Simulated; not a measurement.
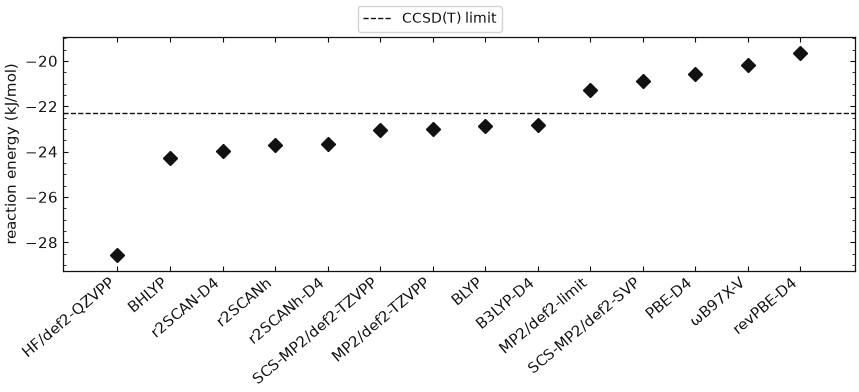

Electronic reaction energy of C₃H₈AlCl (C[CH](C)[AlH][Cl]) + ScNH₂Cl₂ ([NH2][Sc]([Cl])[Cl]) → C₃H₁₀AlN (C[CH](C)[AlH][NH2]) + ScCl₃ ([Cl][Sc]([Cl])[Cl]) (SMILES in brackets) at several levels (functionals in def2-TZVPP unless a basis is named), isolated molecules at PBE0-D4 triple-zeta geometries, minima by their frequencies, no zero-point or thermal terms. The line is frozen-core CCSD(T) at the basis limit (MP2 extrapolated from triple and quadruple zeta, plus CCSD(T) less MP2 in a smaller set). No dispersion term is added to BHLYP, r2SCANh and BLYP. The distance of SCS-MP2/def2-TZVPP, MP2/def2-TZVPP and SCS-MP2/def2-SVP to the limit includes basis error.

> What do zero-point energy and temperature add?

Zero-point change 2.4 kJ/mol; at 298.15 K and 1 bar the CCSD(T) limit plus thermal terms gives an enthalpy of reaction of −20.4 and a free energy of −15.0 kJ/mol (harmonic PBE0-D4 modes, ideal gas).

> Which level comes closest to the line (CCSD(T) limit), and which misses most?

Closest B3LYP-D4 (−22.8 kJ/mol) and BLYP (−22.9 kJ/mol), against −22.3 kJ/mol; farthest HF/def2-QZVPP (−28.5 kJ/mol).

Known limits of this run: no scalar relativity up to krypton; outer-core shells are correlated without core-valence functions, which makes the correlated values less sure; one conformer of each flexible molecule.
